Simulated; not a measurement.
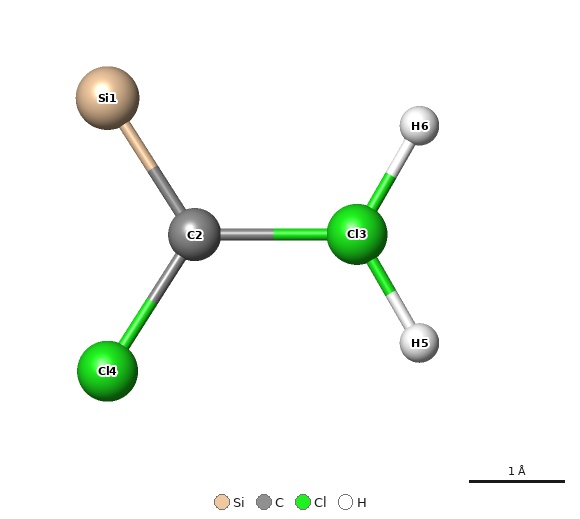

Starting structure of CH2Cl2Si. The picture is a ball-and-stick view, seen face on.



Method: RKS PBE-D4/def2-SVP.

Input
```yaml
crystal:
  periodic: [false, false, false]
  atoms:
    - {symbol: Si, position_ang: [0.212030, -1.511811, 1.653291]}
    - {symbol: C, position_ang: [0.359640, -0.696407, 0.147502]}
    - {symbol: Cl, position_ang: [-0.416885, 0.807270, -0.171011]}
    - {symbol: Cl, position_ang: [1.340548, -1.494614, -1.016431]}
    - {symbol: H, position_ang: [-0.266799, 1.392830, -1.355702]}
    - {symbol: H, position_ang: [-1.164665, 1.379074, 0.768545]}
basis:
  gaussian: {orbitals: def2-SVP}
hamiltonian: {xc: pbe, dispersion: d4}
relax: {f_tol: 0.03, max_steps: 250}
```

Launched with:
```bash
dft run in.yaml --threads 2 --pin off --events-out ev --progress --plain --max-ram 4352MiB
```

### Where does the relaxation end?

After 17 accepted moves (18 points after the start) the energy has fallen by 7.050 eV. The largest force component goes from 4.9 to 0.021 eV/Å. The line search rejected the trial step at point 16 of the run, counted from 0. The forces were under the threshold at step 13 (counted from 0), but the run went on from there. H6 moves most after the best rigid fit: 1.50 Å. By element the largest moves are H 1.50 Å, Cl 1.17 Å, C 0.68 Å, Si 0.61 Å. Among the contacts that change: Si1–H6 3.322 → 1.520 Å, Cl3–H6 1.330 → 3.087 Å, C2–Cl3 1.722 → 3.359 Å, Si1–Cl3 3.017 → 4.011 Å. New bonds form: Si1–H6 (3.32 → 1.52 Å). Bonds break: C2–Cl3 (1.72 → 3.36 Å), Cl3–H6 (1.33 → 3.09 Å). Bond angles that change, for instance: Si1–C2–Cl4 115.0° → 161.9°.

Step by step:

| step | E − E(0), eV | largest force component, eV/Å | note |
| --- | --- | --- | --- |
| 0 | 0.0000 | 4.8595 |  |
| 1 | -1.8256 | 3.7006 |  |
| 2 | -2.9599 | 2.1744 |  |
| 3 | -3.5948 | 1.4706 |  |
| 4 | -4.2749 | 1.8752 |  |
| 5 | -5.1311 | 2.4889 |  |
| 6 | -6.0382 | 2.6069 |  |
| 7 | -6.5903 | 1.6909 |  |
| 8 | -6.9019 | 0.5044 |  |
| 9 | -6.9675 | 1.2445 |  |
| 10 | -7.0304 | 0.2889 |  |
| 11 | -7.0433 | 0.1377 |  |
| 12 | -7.0477 | 0.1930 |  |
| 13 | -7.0499 | 0.0171 |  |
| 14 | -7.0499 | 0.0508 |  |
| 15 | -7.0501 | 0.0415 |  |
| 16 | -7.0489 | 0.1396 | rejected |
| 17 | -7.0504 | 0.0040 |  |
| 18 | -7.0505 | 0.0215 |  |

Final geometry:

```xyz
6

Si   -0.1539   -1.0982    1.9228
C     0.6009   -1.2778    0.4091
Cl   -0.4661    1.5330   -1.0882
Cl    1.4986   -1.8869   -0.8288
H    -0.5593    2.3776   -2.0708
H    -0.8563    0.2287    1.6821
```

After the run, drawn alike:

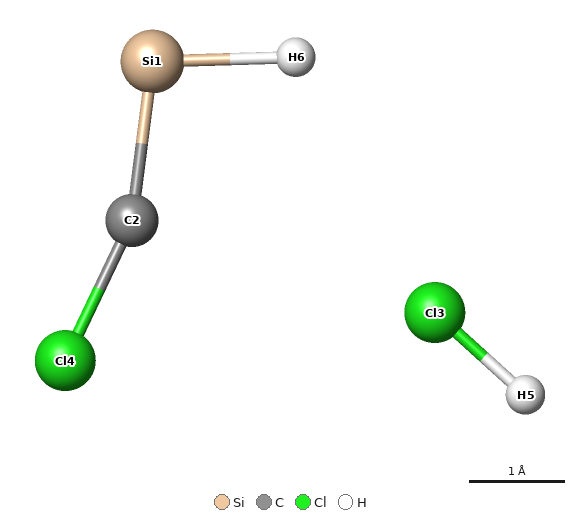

The run behind this (6 atoms in its input) took 20 s of wall time on 2 threads of Arm Neoverse V2. The host was shared with other jobs. The program was a development build.
